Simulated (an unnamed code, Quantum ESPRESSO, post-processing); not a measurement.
# Charging Zr(0001), 4 layers, one monolayer of S on fcc sites, part 4 of 6

Aim: potential against charge for Zr(0001), 4 layers, one monolayer of S on fcc sites facing a metal electrode, and the capacitance that follows.

Quantum ESPRESSO 7.5; plane-wave DFT, PBE, GBRV ultrasoft pseudopotentials; geometry by the unnamed code with PAW datasets.

So far. Step 5 (SCF with pw.x): The electrode's potential over the Fermi level goes from 4.377 to 5.770 eV, the far face's from 4.186 to 4.186 eV. Step 6 (SCF with pw.x: charge 0.0136 e): The electrode's potential over the Fermi level goes from 5.770 to 7.171 eV, the far face's from 4.186 to 4.184 eV.

## Step 7: Ground state: charge 0.0271 e

File q4.in:

```
&control
  prefix = 'q4'
  outdir = './out'
  pseudo_dir = './pseudo'
  calculation = 'scf'
  tprnfor = .true.
/
&system
  ibrav = 0
  nat = 5
  ntyp = 2
  ecutwfc = 40
  ecutrho = 200
  occupations = 'smearing'
  smearing = 'mv'
  degauss = 0.02
  assume_isolated = 'esm'
  esm_bc = 'bc3'
  tot_charge = 0.0271
/
&electrons
  conv_thr = 1e-08
  mixing_beta = 0.4
  electron_maxstep = 120
  mixing_mode = 'local-TF'
  startingpot = 'file'
/
ATOMIC_SPECIES
  Zr  91.2240  zr_pbe_v1.uspp.F.UPF
  S   32.0600  s_pbe_v1.4.uspp.F.UPF
CELL_PARAMETERS angstrom
  3.22999999998630 0.00000000000000 0.00000000000000
  1.61499999999315 2.79726205421187 0.00000000000000
  0.00000000000000 0.00000000000000 25.71808500000000
ATOMIC_POSITIONS crystal
  Zr  0.666666666667 0.666666666667 -0.107813000259
  Zr  -0.000000000000 -0.000000000000 -0.007778530359
  Zr  0.666666666667 0.666666666667 0.094231483546
  Zr  -0.000000000000 -0.000000000000 0.196352236674
  S   0.333333333333 0.333333333333 0.259900529327
K_POINTS automatic
  12 12 1 0 0 0
```

On the command line:

```sh
$ cp -r out/q3.save out/q4.save
$ OMP_NUM_THREADS=1 mpirun -n 4 pw.x -nk 4 -in q4.in > q4.out
```

The program printed:

```text
[banner, memory and clock lines left out]
Program PWSCF v.7.5 starts
[...]
Message from routine setup:
[...]
number of electrons       =        53.97
     number of Kohn-Sham states=           32
     kinetic-energy cutoff     =      40.0000  Ry
     charge density cutoff     =     200.0000  Ry
[...]
number of k points=    19  Marzari-Vanderbilt smearing, width (Ry)=  0.0200
[...]
Dense  grid:    74985 G-vectors     FFT dimensions: (  27,  27, 225)
[...]
The initial density is read from file :
[...]
negative rho (up, down):  2.460E-01 0.000E+00
     Starting wfcs are   56 randomized atomic wfcs
[...]
negative rho (up, down):  2.471E-01 0.000E+00
[...]
estimated scf accuracy    <       4.43499457 Ry
[...]
negative rho (up, down):  2.470E-01 0.000E+00
[...]
estimated scf accuracy    <       0.20822902 Ry
[...]
negative rho (up, down):  2.468E-01 0.000E+00
[...]
estimated scf accuracy    <       0.04757394 Ry
[...]
negative rho (up, down):  2.460E-01 0.000E+00
[...]
estimated scf accuracy    <       0.01855207 Ry
[...]
negative rho (up, down):  2.460E-01 0.000E+00
[...]
estimated scf accuracy    <       0.02873915 Ry
[...]
negative rho (up, down):  2.457E-01 0.000E+00
[...]
estimated scf accuracy    <       0.00982987 Ry
[...]
negative rho (up, down):  2.456E-01 0.000E+00
[...]
estimated scf accuracy    <       0.00408123 Ry
[...]
negative rho (up, down):  2.456E-01 0.000E+00
[...]
estimated scf accuracy    <       0.00378404 Ry
[...]
negative rho (up, down):  2.457E-01 0.000E+00
[...]
estimated scf accuracy    <       0.00261825 Ry
[...]
negative rho (up, down):  2.458E-01 0.000E+00
[...]
estimated scf accuracy    <       0.00211366 Ry
[...]
negative rho (up, down):  2.457E-01 0.000E+00
[...]
estimated scf accuracy    <       0.00114725 Ry
[...]
negative rho (up, down):  2.457E-01 0.000E+00
[...]
estimated scf accuracy    <       0.00082105 Ry
[...]
negative rho (up, down):  2.457E-01 0.000E+00
[...]
estimated scf accuracy    <       0.00044160 Ry
[...]
negative rho (up, down):  2.457E-01 0.000E+00
[...]
estimated scf accuracy    <       0.00002131 Ry
[...]
negative rho (up, down):  2.457E-01 0.000E+00
[...]
estimated scf accuracy    <       0.00012227 Ry
[...]
negative rho (up, down):  2.458E-01 0.000E+00
[...]
estimated scf accuracy    <       0.00002922 Ry
[...]
negative rho (up, down):  2.458E-01 0.000E+00
[...]
estimated scf accuracy    <       0.00003441 Ry
[...]
negative rho (up, down):  2.458E-01 0.000E+00
[...]
estimated scf accuracy    <       0.00006687 Ry
[...]
negative rho (up, down):  2.459E-01 0.000E+00
[...]
estimated scf accuracy    <       0.00001143 Ry
[...]
negative rho (up, down):  2.459E-01 0.000E+00
[...]
estimated scf accuracy    <       0.00002944 Ry
[...]
negative rho (up, down):  2.460E-01 0.000E+00
[...]
estimated scf accuracy    <       0.00001032 Ry
[...]
negative rho (up, down):  2.460E-01 0.000E+00
[...]
estimated scf accuracy    <       0.00000555 Ry
[...]
negative rho (up, down):  2.460E-01 0.000E+00
[...]
estimated scf accuracy    <       0.00000030 Ry
[...]
negative rho (up, down):  2.460E-01 0.000E+00
[...]
estimated scf accuracy    <       0.00000075 Ry
[...]
negative rho (up, down):  2.460E-01 0.000E+00
[...]
estimated scf accuracy    <       0.00000077 Ry
[...]
negative rho (up, down):  2.460E-01 0.000E+00
[...]
estimated scf accuracy    <       0.00000067 Ry
[...]
negative rho (up, down):  2.460E-01 0.000E+00
[...]
estimated scf accuracy    <       0.00000070 Ry
[...]
negative rho (up, down):  2.460E-01 0.000E+00
[...]
estimated scf accuracy    <       0.00000085 Ry
[...]
negative rho (up, down):  2.460E-01 0.000E+00
[...]
estimated scf accuracy    <       0.00000048 Ry
[...]
negative rho (up, down):  2.460E-01 0.000E+00
[...]
estimated scf accuracy    <       0.00000030 Ry
[...]
negative rho (up, down):  2.460E-01 0.000E+00
[...]
estimated scf accuracy    <       0.00000030 Ry
[...]
negative rho (up, down):  2.460E-01 0.000E+00
[...]
estimated scf accuracy    <       0.00000002 Ry
[...]
negative rho (up, down):  2.460E-01 0.000E+00
[...]
estimated scf accuracy    <       0.00000010 Ry
[...]
negative rho (up, down):  2.460E-01 0.000E+00
[...]
the Fermi energy is    -8.5675 ev
!    total energy              =    -420.74196042 Ry
     estimated scf accuracy    <          9.2E-09 Ry
     smearing contrib. (-TS)   =      -0.00192254 Ry
     internal energy E=F+TS    =    -420.74003788 Ry
[...]
one-electron contribution =  -39616.34144623 Ry
     hartree contribution      =   19786.72492101 Ry
     xc contribution           =     -79.52902750 Ry
     ewald contribution        =   19488.40551485 Ry
     convergence has been achieved in  34 iterations
     negative rho (up, down):  2.460E-01 0.000E+00
[...]
Total force =     0.028610     Total SCF correction =     0.000553
[...]
```

Numbers from this step:

```
Fermi energy                                                   : -8.568 eV
vacuum line at the lower end of the cell, over the Fermi level : 4.188 eV
slope of the potential above                                   : 0.5433 eV/Å
vacuum line at the upper end of the cell, over the Fermi level : 8.568 eV
```

The electrode's potential over the Fermi level goes from 7.171 to 8.568 eV, the far face's from 4.184 to 4.188 eV.

## Step 8: Self-consistent run: charge 0.0542 e

q5.in, as its differences from the input of step 7:

```diff
@@ -1,3 +1,3 @@
 &control
-  prefix = 'q4'
+  prefix = 'q5'
   outdir = './out'
@@ -18,3 +18,3 @@
   esm_bc = 'bc3'
-  tot_charge = 0.0271
+  tot_charge = 0.0542
 /
```

On the command line:

```sh
$ cp -r out/q4.save out/q5.save
$ OMP_NUM_THREADS=1 mpirun -n 4 pw.x -nk 4 -in q5.in > q5.out
```

The program printed:

```text
[banner, memory and clock lines left out]
Program PWSCF v.7.5 starts
[...]
Message from routine setup:
[...]
number of electrons       =        53.95
     number of Kohn-Sham states=           32
     kinetic-energy cutoff     =      40.0000  Ry
     charge density cutoff     =     200.0000  Ry
[...]
number of k points=    19  Marzari-Vanderbilt smearing, width (Ry)=  0.0200
[...]
Dense  grid:    74985 G-vectors     FFT dimensions: (  27,  27, 225)
[...]
The initial density is read from file :
[...]
negative rho (up, down):  2.459E-01 0.000E+00
     Starting wfcs are   56 randomized atomic wfcs
[...]
negative rho (up, down):  2.488E-01 0.000E+00
[...]
estimated scf accuracy    <      19.39811991 Ry
[...]
negative rho (up, down):  2.488E-01 0.000E+00
[...]
estimated scf accuracy    <       0.76743035 Ry
[...]
negative rho (up, down):  2.486E-01 0.000E+00
[...]
estimated scf accuracy    <       0.23767046 Ry
[...]
negative rho (up, down):  2.472E-01 0.000E+00
[...]
estimated scf accuracy    <       0.06206990 Ry
[...]
negative rho (up, down):  2.473E-01 0.000E+00
[...]
estimated scf accuracy    <       0.81000271 Ry
[...]
negative rho (up, down):  2.472E-01 0.000E+00
[...]
estimated scf accuracy    <       0.12954740 Ry
[...]
negative rho (up, down):  2.464E-01 0.000E+00
[...]
estimated scf accuracy    <       0.08714200 Ry
[...]
negative rho (up, down):  2.465E-01 0.000E+00
[...]
estimated scf accuracy    <       0.67303337 Ry
[...]
negative rho (up, down):  2.463E-01 0.000E+00
[...]
estimated scf accuracy    <       0.69407654 Ry
[...]
negative rho (up, down):  2.463E-01 0.000E+00
[...]
estimated scf accuracy    <       0.52166025 Ry
[...]
negative rho (up, down):  2.462E-01 0.000E+00
[...]
estimated scf accuracy    <       0.59560731 Ry
[...]
negative rho (up, down):  2.461E-01 0.000E+00
[...]
estimated scf accuracy    <       0.47717311 Ry
[...]
negative rho (up, down):  2.460E-01 0.000E+00
[...]
estimated scf accuracy    <       0.00000549 Ry
[...]
negative rho (up, down):  2.460E-01 0.000E+00
[...]
estimated scf accuracy    <       0.00000339 Ry
[...]
negative rho (up, down):  2.460E-01 0.000E+00
[...]
estimated scf accuracy    <       0.00000193 Ry
[...]
negative rho (up, down):  2.460E-01 0.000E+00
[...]
estimated scf accuracy    <       0.00000035 Ry
[...]
negative rho (up, down):  2.460E-01 0.000E+00
[...]
estimated scf accuracy    <       0.00000082 Ry
[...]
negative rho (up, down):  2.460E-01 0.000E+00
[...]
estimated scf accuracy    <       0.00000003 Ry
[...]
negative rho (up, down):  2.460E-01 0.000E+00
[...]
estimated scf accuracy    <       0.00000030 Ry
[...]
negative rho (up, down):  2.460E-01 0.000E+00
[...]
estimated scf accuracy    <       0.00000018 Ry
[...]
negative rho (up, down):  2.460E-01 0.000E+00
[...]
estimated scf accuracy    <       0.00000006 Ry
[...]
negative rho (up, down):  2.460E-01 0.000E+00
[...]
the Fermi energy is   -11.3870 ev
!    total energy              =    -420.72208979 Ry
     estimated scf accuracy    <          1.8E-09 Ry
     smearing contrib. (-TS)   =      -0.00204572 Ry
     internal energy E=F+TS    =    -420.72004407 Ry
[...]
one-electron contribution =  -39605.14978066 Ry
     hartree contribution      =   19775.53638257 Ry
     xc contribution           =     -79.51216083 Ry
     ewald contribution        =   19488.40551485 Ry
     convergence has been achieved in  49 iterations
     negative rho (up, down):  2.460E-01 0.000E+00
[...]
Total force =     0.029516     Total SCF correction =     0.000205
[...]
```

Numbers from this step:

* Fermi energy: -11.39 eV
* vacuum line at the lower end of the cell, over the Fermi level: 4.182 eV
* slope of the potential above: 1.087 eV/Å
* vacuum line at the upper end of the cell, over the Fermi level: 11.39 eV

The electrode's potential over the Fermi level goes from 8.568 to 11.388 eV, the far face's from 4.188 to 4.182 eV.

Gauss's law asks for a slope of 180.95 q/A = 1.085 eV/Å in the gap; the run gives 1.087.

Each curve counts from the Fermi level of its own run.

The potential energy (potential at -0.0271 e) oscillates, so the rows of the table below give means over windows of 2.58 Å about each position, cut where the curve ends. Its maxima inside the range that stand out by 2 % of the span (Å: eV): -1.5: -0.0854, 1.1: -0.0413, 3.8: 0.171, 5.9: -5.13, 8.5: 5.19. Its minima: -2.7: -26.8, -0.2: -26.6, 2.4: -26.5, 5.0: -26.6, 6.6: -12.5.

The runs together. The potential energy by z; means over each step:

```csv
z (Å),potential at -0.0271 e (eV),potential at -0.0136 e (eV),potential at 0 e (eV),potential at 0.0136 e (eV),potential at 0.0271 e (eV),potential at 0.0542 e (eV)
-11.51,4.18,4.19,4.19,4.18,4.19,4.18
-8.93,4.18,4.19,4.19,4.18,4.19,4.18
-6.35,4.10,4.11,4.11,4.11,4.11,4.10
-3.77,-7.35,-7.35,-7.35,-7.35,-7.35,-7.35
-1.19,-11.0,-11.0,-11.0,-11.0,-11.0,-11.0
1.39,-10.6,-10.5,-10.5,-10.5,-10.5,-10.5
3.97,-10.4,-10.4,-10.4,-10.4,-10.4,-10.4
6.55,-7.32,-7.30,-7.29,-7.27,-7.26,-7.23
9.13,4.85,5.23,5.62,6.01,6.41,7.22
11.71,3.68,4.72,5.77,6.83,7.89,10.0
```

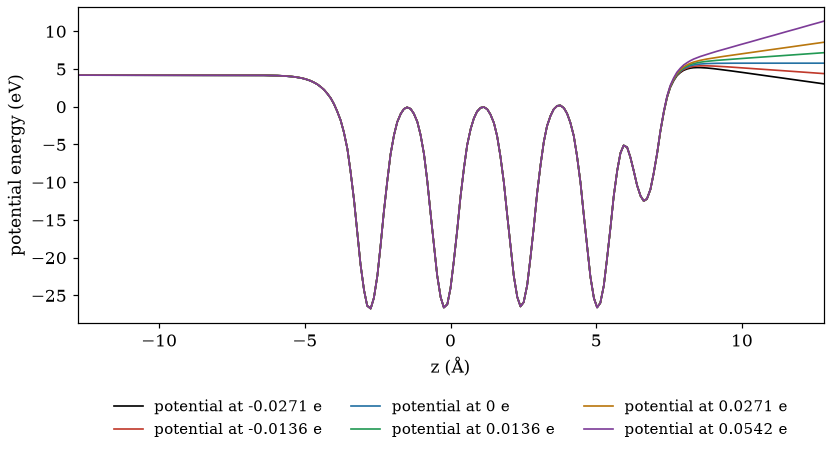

Potential energy, plotted against z.

## Step 9: Potential against charge, and the capacitance

Numbers from this step:

| Property | Result |
| --- | --- |
| mean capacitance (straight-line fit) | 1.719 μF/cm² |
| effective gap ε₀/C | 5.151 Å |

Electrode's potential less the Fermi level against charge of the slab:

```
charge of the slab (1e13 e/cm²)  electrode's potential less the Fermi level (eV)
                          -3.00                                             3.00
                          -1.51                                             4.38
                           0.00                                             5.77
                           1.51                                             7.17
                           3.00                                             8.57
                           6.00                                             11.4
```

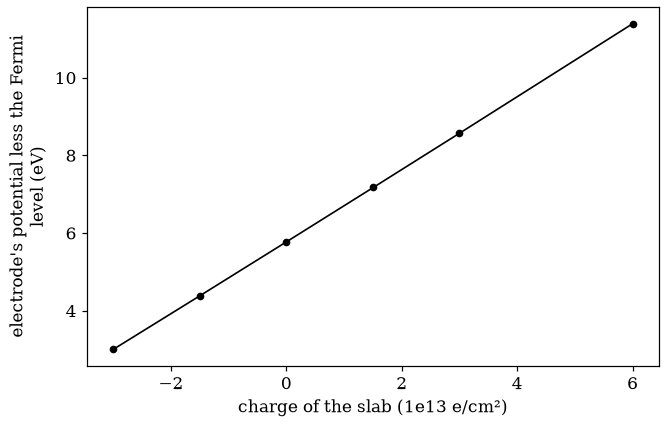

Electrode's potential less the Fermi level against charge of the slab.

Table of differential capacitance by charge of the slab:

```
charge of the slab (1e13 e/cm²)  differential capacitance (μF/cm²)
                          -2.25                               1.74
                          -0.75                               1.73
                           0.75                               1.72
                           2.25                               1.71
                           4.50                               1.70
```

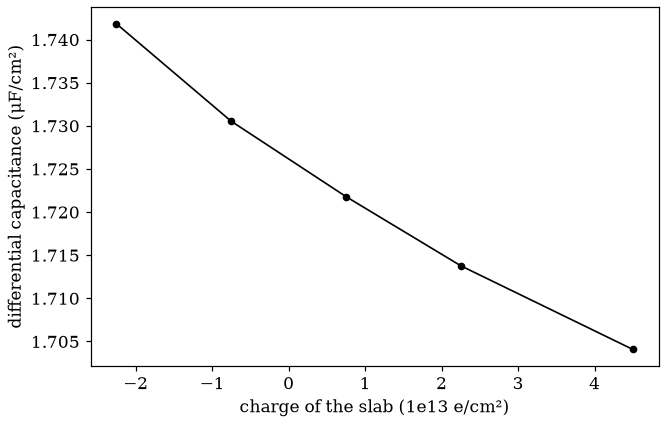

Differential capacitance, plotted against charge of the slab.

(Part 4 of 6 ends here.)

[Logs are printed without paths, hosts, clocks, repeated set-up lines and the standing remarks that a program may print on its own settings, such as how far it seeks lower states.]

[Hosts, paths, dates, database ids (printed as entryN), source tags and the programs' standing remarks are cut or masked in the printed files.]

[Maps of the electrostatic potential energy from the unnamed code leave out the sawtooth potential of an applied field or a dipole correction, so their vacuum need not be flat; planar profiles and work functions include it.]
